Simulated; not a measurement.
**Simulated STM of Cu(110)-(3x1)-Pb surface alloy**

Wanted: filled- and empty-state images of Cu(110)-(3x1)-Pb surface alloy.

Program: an electronic-structure code. Level of theory: plane-wave DFT, PBE, built-in PAW, in the first sound run; inputs show where later runs differ. Results are calculated unless marked as measured.

## Step 1: The structure

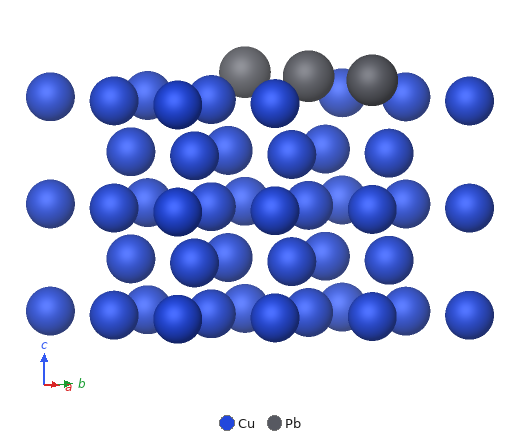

The cell as given, from the side, with the c axis up (copper blue, lead dark grey). 2×1×1 cells are drawn. Some periodic images of atoms are drawn too.

The cell holds 15 atoms: 14 Cu and 1 Pb. Its edges and angles: a = 3.610 Å, b = 7.658 Å, c = 22.629 Å, α = 90.0°, β = 90.0°, γ = 90.0°. Vacuum lies along c.

## Step 2: Relaxing the slab

The structure is relaxed first, because levels and dipoles at a surface follow the positions of the outer atoms.

input.yaml reads:

```yaml
crystal:
  lattice:
    - [3.61, 0.0, 0.0]
    - [0.0, 7.6579664403, 0.0]
    - [0.0, 0.0, 22.6293109602]
  atoms:
    - { symbol: Cu, position: [0.0, 0.0, 0.3756190374] }
    - { symbol: Cu, position: [0.0, 0.33333333, 0.3756190374] }
    - { symbol: Cu, position: [0.0, 0.66666667, 0.3756190374] }
    - { symbol: Cu, position: [0.5, 0.16666667, 0.4320205665] }
    - { symbol: Cu, position: [0.5, 0.5, 0.4320205665] }
    - { symbol: Cu, position: [0.5, 0.83333333, 0.4320205665] }
    - { symbol: Cu, position: [0.0, 0.0, 0.4884220956] }
    - { symbol: Cu, position: [0.0, 0.33333333, 0.4884220956] }
    - { symbol: Cu, position: [0.0, 0.66666667, 0.4884220956] }
    - { symbol: Cu, position: [0.5, 0.16666667, 0.5448236246] }
    - { symbol: Cu, position: [0.5, 0.5, 0.5448236246] }
    - { symbol: Cu, position: [0.5, 0.83333333, 0.5448236246] }
    - { symbol: Cu, position: [0.0, 0.0, 0.6012251537] }
    - { symbol: Cu, position: [0.0, 0.33333333, 0.6012251537] }
    - { symbol: Pb, position: [0.0, 0.66666667, 0.6243809626] }
kpoints:
  mp_grid: { grid: [8, 4, 1] }
hamiltonian:
  xc: pbe
scf:
  occupations: { method: fermi_dirac, width: 0.1 }
  convergence: { dr2_threshold: 1.0e-08 }
efield:
  axis: 3
  dipole_correction: true
  ramp_position: 0.97
  ramp_width: 0.06
relax:
  f_tol: 0.015
  max_steps: 90
  constraints: [{ sites: [0, 1, 2, 3, 4, 5] }]
output:
  write_potential: true
  write_density: true
  volumetric_format: npy
```

On the command line:

```bash
> dft run input.yaml --threads 4 --pin off --max-ram 12288MiB --backend cpu --events-out ev --progress --plain --runs-dir out
```

Numbers of over 12 decimals in the logs are rounded to 6 here.

Output:

```text
Engine: dft, x86_64-unknown-linux-gnu
Pseudopotentials: kind: paw
Pseudopotential: Cu, paw, valence charge 19, recommended cutoff 420 eV (normal), Cu.paw
Pseudopotential: Pb, paw, valence charge 14, recommended cutoff 420 eV (normal), Pb.paw
Functional definition: PBE
  parameter kappa = 0.804
  parameter beta = 0.066725
  exchange = pbe_x(kappa = kappa, mu = beta*pi^2/3)
  correlation = pbe_c(beta = beta)
Crystal: 15 atoms, lattice volume = 625.593 Å³
Basis set: ecut = 420 eV, 12171 PW (Γ), exchange–correlation on 50×108×320 points (8 copies of the dense FFT grid, shifted against one another)
Bands: 168, of which v1, the nominal top of the filled ones, is band 140 counted from 1 (139 counted from 0)
Symmetry: 4 space group operations
Space group: Pmm2 (ITA 25), of the structure as read, at distance tolerance 8.6e-5 Å
k-points: 15 of 32
Non-local potential: Cu, projectors of the file, l = 0: 3, l = 1: 2, l = 2: 3, l = 3: 1
Non-local potential: Pb, projectors of the file, l = 0: 2, l = 1: 2, l = 2: 2, l = 3: 2
PAW form: soft (Blöchl's): semilocal exchange-correlation on the pseudo side does not see the compensation charge
PAW one-centre angular grid: Cu, 590 points (default); XC on 64 Gauss nodes
PAW one-centre angular grid: Pb, 590 points (default); XC on 64 Gauss nodes
Initial density: superposition of atomic densities (neutral atoms: chi_scale 0, normalization atom), corrected by the library's trained network
Initial wavefunctions: pseudopotential atomic-orbital guess
Functional: x = pbe(κ = 0.804, μ = 0.219515), c = pbe(β = 0.066725)
SCF iter   1: F=—  HF=-104654.067220 eV  |F-HF|=—  |Δ(HF+E_count)|=         —  Δρ=2.20e-3  dr2=2.10e-1  ethr=1.77e-3  p=0.005 e·Å  D=1.53e-3 V/Å  ΔV_dip=-0.03 eV  dr2_dipole=4.73e-2  V_vac-E_F(+/−)=4.22/4.26 eV  ⟨swp⟩=8.3  Hψ=11344  notcnv=0  defer=143
efield: sawtooth ramp at fractional position 0.9700 (set: `efield.ramp_position`, or a place that a band, a saddle search or an elastic batch's reference lends), width 0.0600; the density the first Hamiltonian is built on has a dipole p = 0.005 e·Å; the dipole correction subtracts the counter field D = 1.53e-3 V/Å, which shifts the + side's vacuum level by -0.03 eV against the − side's; the planar-averaged density in the ramp window peaks in size at 5.4e-6 e/Å³
preconditioner: auto → LDOS  [metal: Δε(μ)=0.037 eV  Ē_g=8.353 eV  σ=0.100 eV  W_gap=0.09  n_scr=142 (ndim 8)  ℏωp=19.2 eV  f_vac=0.640  D(μ)=5.87/eV (n_scr^D=22)  β→1.0]
SCF iter   2: F=—  HF=-104654.088681 eV  |F-HF|=—  |Δ(HF+E_count)|=   2.15e-2  Δρ=3.88e-3  dr2=7.03e-2  ethr=7.48e-5  p=0.039 e·Å  D=1.12e-2 V/Å  ΔV_dip=-0.25 eV  dr2_dipole=4.41e-5  V_vac-E_F(+/−)=4.20/4.46 eV  ⟨swp⟩=2.3  Hψ=4372  notcnv=0  defer=220
SCF iter   3: F=—  HF=-104654.075520 eV  |F-HF|=—  |Δ(HF+E_count)|=   1.32e-2  Δρ=6.66e-4  dr2=4.80e-3  ethr=2.51e-5  p=0.037 e·Å  D=1.06e-2 V/Å  ΔV_dip=-0.24 eV  dr2_dipole=1.11e-5  V_vac-E_F(+/−)=4.21/4.45 eV  ⟨swp⟩=2.0  Hψ=3423  notcnv=0  defer=220
SCF iter   4: F=—  HF=-104654.075943 eV  |F-HF|=—  |Δ(HF+E_count)|=   4.23e-4  Δρ=6.20e-4  dr2=1.98e-3  ethr=1.71e-6  p=0.036 e·Å  D=1.05e-2 V/Å  ΔV_dip=-0.24 eV  dr2_dipole=1.69e-4  V_vac-E_F(+/−)=4.19/4.43 eV  ⟨swp⟩=2.5  Hψ=3881  notcnv=0  defer=220
SCF iter   5: F=—  HF=-104654.075947 eV  |F-HF|=—  |Δ(HF+E_count)|=   3.58e-6  Δρ=3.30e-4  dr2=5.29e-4  ethr=7.06e-7  p=0.039 e·Å  D=1.13e-2 V/Å  ΔV_dip=-0.26 eV  dr2_dipole=4.63e-5  V_vac-E_F(+/−)=4.19/4.44 eV  ⟨swp⟩=2.0  Hψ=3405  notcnv=0  defer=220
SCF iter   6: F=—  HF=-104654.075937 eV  |F-HF|=—  |Δ(HF+E_count)|=   9.74e-6  Δρ=6.40e-5  dr2=3.05e-5  ethr=1.89e-7  p=0.040 e·Å  D=1.15e-2 V/Å  ΔV_dip=-0.26 eV  dr2_dipole=1.56e-6  V_vac-E_F(+/−)=4.19/4.45 eV  ⟨swp⟩=2.0  Hψ=3398  notcnv=0  defer=220
SCF iter   7: F=—  HF=-104654.075964 eV  |F-HF|=—  |Δ(HF+E_count)|=   2.68e-5  Δρ=3.49e-5  dr2=7.87e-6  ethr=1.09e-8  p=0.040 e·Å  D=1.17e-2 V/Å  ΔV_dip=-0.26 eV  dr2_dipole=8.06e-7  V_vac-E_F(+/−)=4.19/4.45 eV  ⟨swp⟩=2.7  Hψ=3634  notcnv=0  defer=220
SCF iter   8: F=—  HF=-104654.075822 eV  |F-HF|=—  |Δ(HF+E_count)|=   1.42e-4  Δρ=2.42e-5  dr2=3.37e-6  ethr=2.81e-9  p=0.041 e·Å  D=1.18e-2 V/Å  ΔV_dip=-0.27 eV  dr2_dipole=1.09e-7  V_vac-E_F(+/−)=4.19/4.45 eV  ⟨swp⟩=2.0  Hψ=3530  notcnv=0  defer=217
SCF iter   9: F=—  HF=-104654.075823 eV  |F-HF|=—  |Δ(HF+E_count)|=   1.51e-6  Δρ=6.94e-6  dr2=2.99e-7  ethr=1.20e-9  p=0.041 e·Å  D=1.18e-2 V/Å  ΔV_dip=-0.27 eV  dr2_dipole=1.44e-8  V_vac-E_F(+/−)=4.19/4.45 eV  ⟨swp⟩=2.0  Hψ=3385  notcnv=0  defer=217
SCF iter  10: F=—  HF=-104654.075823 eV  |F-HF|=—  |Δ(HF+E_count)|=   3.51e-7  Δρ=4.24e-6  dr2=9.07e-8  ethr=1.07e-10  p=0.041 e·Å  D=1.18e-2 V/Å  ΔV_dip=-0.27 eV  dr2_dipole=2.16e-9  V_vac-E_F(+/−)=4.19/4.45 eV  ⟨swp⟩=2.1  Hψ=3545  notcnv=0  defer=217
SCF iter  11: F=—  HF=-104654.075824 eV  |F-HF|=—  |Δ(HF+E_count)|=   2.25e-7  Δρ=2.22e-6  dr2=2.12e-8  ethr=3.24e-11  p=0.041 e·Å  D=1.18e-2 V/Å  ΔV_dip=-0.27 eV  dr2_dipole=1.90e-9  V_vac-E_F(+/−)=4.19/4.45 eV  ⟨swp⟩=2.1  Hψ=3499  notcnv=0  defer=217
SCF iter  12: F=-104654.075824 eV  HF=-104654.075824 eV  |F-HF|=1.07e-7  |Δ(HF+E_count)|=   2.01e-7  Δρ=9.17e-7  dr2=4.00e-9  ethr=3.57e-12  p=0.041 e·Å  D=1.18e-2 V/Å  ΔV_dip=-0.27 eV  dr2_dipole=1.19e-10  V_vac-E_F(+/−)=4.19/4.45 eV  ⟨swp⟩=9.1  Hψ=15970  notcnv=0
SCF 1 converged in 12 iterations: F = -104654.075824 eV  dr2 = 4.00e-9
  greatest PAW one-centre occupation: 1.000 electrons in one spin orbital (limit 2), on the Cu atom at site 1 (counted from 0), in its partial waves of l = 0
relax step   1: F+E_penalty+E_count = -104654.07582395 eV  Δ(F+E_penalty+E_count) = +0.000e0 eV  max|allowed force component| = 6.653e-1 eV/Å  Δτ_max = 0.0000 Å  (12 SCF iters, accepted)
Initial density: handed on by an earlier stage of this run
Initial wavefunctions: those handed on with the density
iter 1 solved again at ethr=1.13e-5 eV; its pass at ethr=3.10e-3 eV (dr2=3.16e-2 eV) is discarded
SCF iter   1: F=—  HF=-104654.181182 eV  |F-HF|=—  |Δ(HF+E_count)|=         —  Δρ=2.14e-3  dr2=2.66e-2  ethr=1.13e-5  p=0.041 e·Å  D=1.18e-2 V/Å  ΔV_dip=-0.27 eV  dr2_dipole=1.86e-3  V_vac-E_F(+/−)=4.18/4.44 eV  ⟨swp⟩=2.0  Hψ=11171  notcnv=0  defer=136
[...]
SCF iter   1: F=—  HF=-104654.203916 eV  |F-HF|=—  |Δ(HF+E_count)|=         —  Δρ=9.36e-4  dr2=2.84e-3  ethr=9.10e-6  p=0.051 e·Å  D=1.48e-2 V/Å  ΔV_dip=-0.34 eV  dr2_dipole=1.05e-4  V_vac-E_F(+/−)=4.11/4.45 eV  ⟨swp⟩=3.3  Hψ=4850  notcnv=0  defer=217
efield: sawtooth ramp at fractional position 0.9700 (set: `efield.ramp_position`, or a place that a band, a saddle search or an elastic batch's reference lends), width 0.0600; the density the first Hamiltonian is built on has a dipole p = 0.051 e·Å; the dipole correction subtracts the counter field D = 1.48e-2 V/Å, which shifts the + side's vacuum level by -0.34 eV against the − side's; the planar-averaged density in the ramp window peaks in size at 8.0e-6 e/Å³
preconditioner: auto → LDOS  [metal: Δε(μ)=0.010 eV  Ē_g=8.356 eV  σ=0.100 eV  W_gap=0.02  n_scr=142 (ndim 8)  ℏωp=19.2 eV  f_vac=0.635  D(μ)=5.82/eV (n_scr^D=22)  β→1.0]
SCF iter   2: F=—  HF=-104654.202967 eV  |F-HF|=—  |Δ(HF+E_count)|=   9.50e-4  Δρ=5.73e-4  dr2=1.47e-3  ethr=1.02e-6  p=0.049 e·Å  D=1.43e-2 V/Å  ΔV_dip=-0.32 eV  dr2_dipole=2.79e-6  V_vac-E_F(+/−)=4.12/4.45 eV  ⟨swp⟩=2.0  Hψ=4841  notcnv=0  defer=218
SCF iter   3: F=—  HF=-104654.202893 eV  |F-HF|=—  |Δ(HF+E_count)|=   7.35e-5  Δρ=6.31e-4  dr2=1.49e-3  ethr=5.26e-7  p=0.051 e·Å  D=1.46e-2 V/Å  ΔV_dip=-0.33 eV  dr2_dipole=4.81e-7  V_vac-E_F(+/−)=4.12/4.45 eV  ⟨swp⟩=2.0  Hψ=4386  notcnv=0  defer=218
SCF iter   4: F=—  HF=-104654.202647 eV  |F-HF|=—  |Δ(HF+E_count)|=   2.46e-4  Δρ=2.17e-4  dr2=1.83e-4  ethr=5.26e-7  p=0.050 e·Å  D=1.46e-2 V/Å  ΔV_dip=-0.33 eV  dr2_dipole=2.42e-7  V_vac-E_F(+/−)=4.12/4.45 eV  ⟨swp⟩=2.0  Hψ=3208  notcnv=0  defer=218
SCF iter   5: F=—  HF=-104654.202633 eV  |F-HF|=—  |Δ(HF+E_count)|=   1.42e-5  Δρ=9.49e-5  dr2=3.33e-5  ethr=6.53e-8  p=0.050 e·Å  D=1.46e-2 V/Å  ΔV_dip=-0.33 eV  dr2_dipole=7.98e-10  V_vac-E_F(+/−)=4.12/4.45 eV  ⟨swp⟩=2.0  Hψ=3775  notcnv=0  defer=218
SCF iter   6: F=—  HF=-104654.202633 eV  |F-HF|=—  |Δ(HF+E_count)|=   5.03e-7  Δρ=1.74e-5  dr2=1.45e-6  ethr=1.19e-8  p=0.050 e·Å  D=1.45e-2 V/Å  ΔV_dip=-0.33 eV  dr2_dipole=5.18e-8  V_vac-E_F(+/−)=4.12/4.45 eV  ⟨swp⟩=2.0  Hψ=3446  notcnv=0  defer=218
SCF iter   7: F=—  HF=-104654.202490 eV  |F-HF|=—  |Δ(HF+E_count)|=   1.43e-4  Δρ=9.63e-6  dr2=4.10e-7  ethr=5.19e-10  p=0.050 e·Å  D=1.45e-2 V/Å  ΔV_dip=-0.33 eV  dr2_dipole=1.73e-8  V_vac-E_F(+/−)=4.12/4.45 eV  ⟨swp⟩=2.5  Hψ=4497  notcnv=0  defer=217
SCF iter   8: F=—  HF=-104654.202490 eV  |F-HF|=—  |Δ(HF+E_count)|=   2.29e-7  Δρ=5.45e-6  dr2=1.49e-7  ethr=1.46e-10  p=0.050 e·Å  D=1.45e-2 V/Å  ΔV_dip=-0.33 eV  dr2_dipole=8.55e-9  V_vac-E_F(+/−)=4.12/4.45 eV  ⟨swp⟩=2.0  Hψ=3407  notcnv=0  defer=217
SCF iter   9: F=—  HF=-104654.202490 eV  |F-HF|=—  |Δ(HF+E_count)|=   2.72e-8  Δρ=1.44e-6  dr2=1.72e-8  ethr=5.34e-11  p=0.050 e·Å  D=1.45e-2 V/Å  ΔV_dip=-0.33 eV  dr2_dipole=1.70e-9  V_vac-E_F(+/−)=4.12/4.45 eV  ⟨swp⟩=2.0  Hψ=3334  notcnv=0  defer=217
SCF iter  10: F=-104654.202490 eV  HF=-104654.202490 eV  |F-HF|=2.32e-8  |Δ(HF+E_count)|=   1.78e-8  Δρ=6.73e-7  dr2=2.23e-9  ethr=3.57e-12  p=0.050 e·Å  D=1.45e-2 V/Å  ΔV_dip=-0.33 eV  dr2_dipole=8.95e-11  V_vac-E_F(+/−)=4.12/4.45 eV  ⟨swp⟩=9.1  Hψ=15665  notcnv=0
SCF 4 converged in 10 iterations: F = -104654.202490 eV  dr2 = 2.23e-9
  greatest PAW one-centre occupation: 1.000 electrons in one spin orbital (limit 2), on the Cu atom at site 2 (counted from 0), in its partial waves of l = 0
relax step   4: F+E_penalty+E_count = -104654.20249024 eV  Δ(F+E_penalty+E_count) = -2.060e-3 eV  max|allowed force component| = 5.072e-3 eV/Å  Δτ_max = 0.0147 Å  (10 SCF iters, accepted)
NSCF: frozen V_eff on 15 k-points
the band table was solved once a step of the walk had ended and its energy, with any forces and stress, was formed, with the checks that follow a solve (12227 applications of the Hamiltonian). They found nothing against the state; the energy, forces and stress were not computed again (output.eigenvalues in the input reference)
SCF converged after 10 iterations
Free energy (F): -104654.202490 eV
Harris-Foulkes:  -104654.202490 eV  (|F-HF|=2.32e-8)
Internal energy: -104654.011576 eV  (E = F + TS)
E sigma→0 (E₀):  -104654.107033 eV
Entropy (-TS):   -0.190914 eV (-12.728 meV/atom)
Fermi energy:    2.013941 eV
Dipole field:    D = 0.014527 V/Å  (p = 0.050222 e·Å, saw-weighted, corrected)
Work function:   Φ+ = 4.1187 eV   Φ− = 4.4474 eV
Levels:          The Fermi level and band energies are counted from a zero that moves with the ramp; work functions are not
--- Per-component energies (eV) ---
  E_band       = -9047.512670
  E_kinetic    = 4483.295105
  E_local      = -555371.871757  (includes V_loc(G=0)·N_el)
  E_nonlocal   = 5834.591002
  E_hartree    = 272225.127226
  E_xc         = -1462.464141
  E_vxc        = -1733.845194  (∫ρ·V_xc dr)
  E_paw        = -33713.141859  (= ΣΔE_a)
  E_vpaw       = -6711.016232  (= ΣTr[D̂ρ^β])
  E_aug_tail   = 0.003841  (compensation charges beyond the density's cutoff)
  E_efield     = 0.000365  (sawtooth field / dipole correction)
  E_vefield    = 1.092287  (∫n·V_field dr)
  E_ewald      = 203350.448643
  E_smearing   = -0.190914  (= −TS)
  E_closure    = -0.000000  (closes the sum)
  Σ components = -104654.202490   (vs F -104654.202490, Δ=0.00e0)
--- Forces (eV/Å), atoms counted from 1 ---
  atom   1  Cu     0.00000000    -0.02447102     0.30683382
  atom   2  Cu     0.00000000     0.02447102     0.30683382
  atom   3  Cu     0.00000000     0.00000000     0.38100635
  atom   4  Cu    -0.00000000     0.00000000    -0.36608315
  atom   5  Cu    -0.00000000     0.04198257    -0.31281849
  atom   6  Cu    -0.00000000    -0.04198257    -0.31281849
  atom   7  Cu     0.00000000    -0.00367000     0.00250927
  atom   8  Cu     0.00000000     0.00367000     0.00250927
  atom   9  Cu    -0.00000000     0.00000000    -0.00112202
  atom  10  Cu     0.00000000     0.00000000     0.00068793
  atom  11  Cu     0.00000000    -0.00428393    -0.00401218
  atom  12  Cu    -0.00000000     0.00428393    -0.00401218
  atom  13  Cu     0.00000000     0.00507245    -0.00105104
  atom  14  Cu    -0.00000000    -0.00507245    -0.00105104
  atom  15  Pb     0.00000000     0.00000000     0.00259447
  max |Σ_I F_I| component: 6.34e-6 eV/Å
--- Band table (eV; the first three rows and the last of 15) ---
  k-point 0: bands = [... 136 lower, 0.6166, 0.6707, 1.1850, 1.5520, 2.0239, 3.2921, 4.0194, 4.5311, ... 24 higher]
  k-point 1: bands = [... 136 lower, 0.7907, 1.0083, 1.1365, 1.6081, 2.5425, 3.1194, 3.4691, 3.9843, ... 24 higher]
  k-point 2: bands = [... 136 lower, 0.8443, 1.5649, 1.8046, 1.8539, 2.2591, 2.5430, 3.0630, 3.6066, ... 24 higher]
  k-point 14: bands = [... 136 lower, 1.2100, 1.2632, 1.5900, 1.6406, 1.8413, 2.3461, 2.5814, 2.9353, ... 24 higher]
--- Relaxed structure (4 steps of the walk, 4 accepted, 0 SCFs on fresh bases) ---
  F+E_penalty+E_count = -104654.20249024 eV   max|allowed force component| = 5.072e-3 eV/Å
  atoms:
    - { symbol: Cu, position: [0.0, 1.6666666713405223e-9, 0.375619] }
    - { symbol: Cu, position: [0.0, 0.333333, 0.375619] }
    - { symbol: Cu, position: [0.0, 0.666667, 0.375619] }
    - { symbol: Cu, position: [0.5, 0.166667, 0.432021] }
    - { symbol: Cu, position: [0.5, 0.500000, 0.432021] }
    - { symbol: Cu, position: [0.5, 0.833333, 0.432021] }
    - { symbol: Cu, position: [-3.182991587042184e-19, -0.00130273, 0.488117] }
    - { symbol: Cu, position: [-3.182991587042184e-19, 0.334636, 0.488117] }
    - { symbol: Cu, position: [2.1397201290018878e-18, 0.666667, 0.490472] }
    - { symbol: Cu, position: [0.5, 0.166667, 0.545774] }
    - { symbol: Cu, position: [0.5, 0.500412, 0.547028] }
    - { symbol: Cu, position: [0.5, 0.832921, 0.547028] }
    - { symbol: Cu, position: [-3.0210459157332085e-18, 0.00521774, 0.598331] }
    - { symbol: Cu, position: [-3.0210459157332085e-18, 0.328116, 0.598331] }
    - { symbol: Pb, position: [1.0580241849612122e-17, 0.666667, 0.634516] }
```

It took 2.6 min on 4 threads of Intel Xeon Platinum 8488C (Sapphire Rapids), shared host; peak memory 2.8 GiB.

Relaxation path:

```
step  energy less that of the first step (eV)  largest force component (eV/Å)
   1                                   0.0000                          0.6653
   2                                  -0.1009                          0.2477
   3                                  -0.1246                          0.0667
   4                                  -0.1267                          0.0051
```

Forces are held to the 4 operations that the run works with; a distortion that breaks them can't arise in this run.

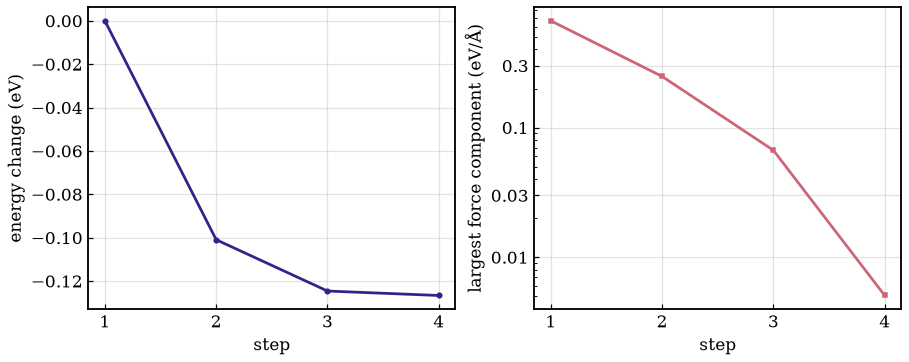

Energy and largest force along the relaxation.

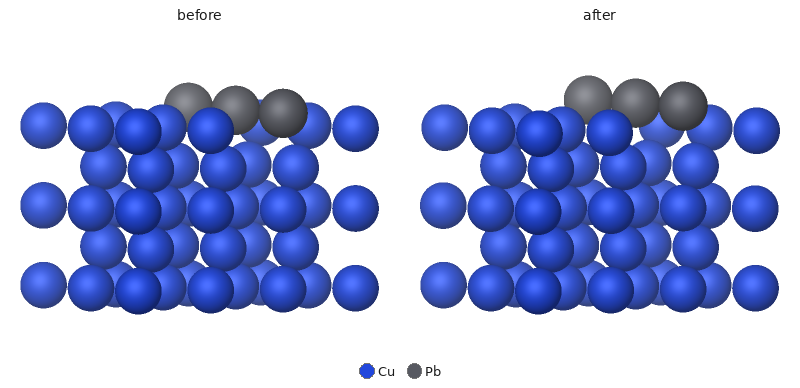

The structure before and after the relaxation, drawn at the same scale.

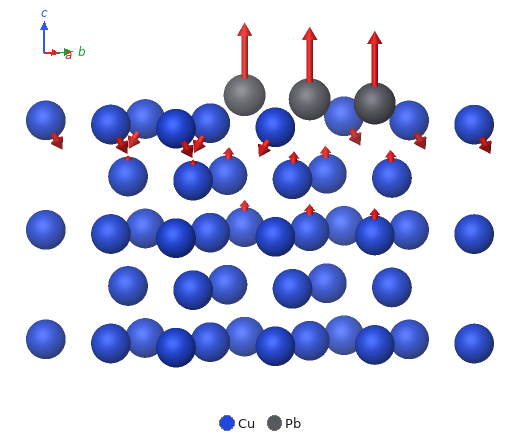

Displacements in the relaxation, exaggerated; the longest in the cell stands for 0.23 Å. 2×1×1 cells are drawn. Some periodic images of atoms are drawn too.

The atoms that moved most (Å):

```
atom     dx      dy      dz  length
Pb15  0.000   0.000   0.229   0.229
Cu13  0.000   0.040  -0.065   0.077
Cu14  0.000  -0.040  -0.065   0.077
Cu11  0.000   0.003   0.050   0.050
Cu12  0.000  -0.003   0.050   0.050
 Cu9  0.000   0.000   0.046   0.046
Cu10  0.000   0.000   0.022   0.022
 Cu8  0.000   0.010  -0.007   0.012
```

Numbers from this step:

```
energy at zero smearing        : -104654.1070 eV
work function, upper face      : 4.119 eV
work function, lower face      : 4.447 eV
dipole along the normal        : 0.05022 e·Å
step between the vacuum levels : -0.3287 eV
```

The relaxation took 4 steps and lowered the energy by 0.13 eV; the largest force on the free atoms ends at 0.0051 eV/Å.

The work function of the upper face is 4.12 eV.

(Part 1 of 3 ends here.)

[Logs are printed without paths, hosts, clocks, repeated set-up lines and the standing remarks that a program may print on its own settings, such as how far it seeks lower states.]

[Hosts, paths, dates, database ids (printed as entryN), source tags and the programs' standing remarks are cut or masked in the printed files.]
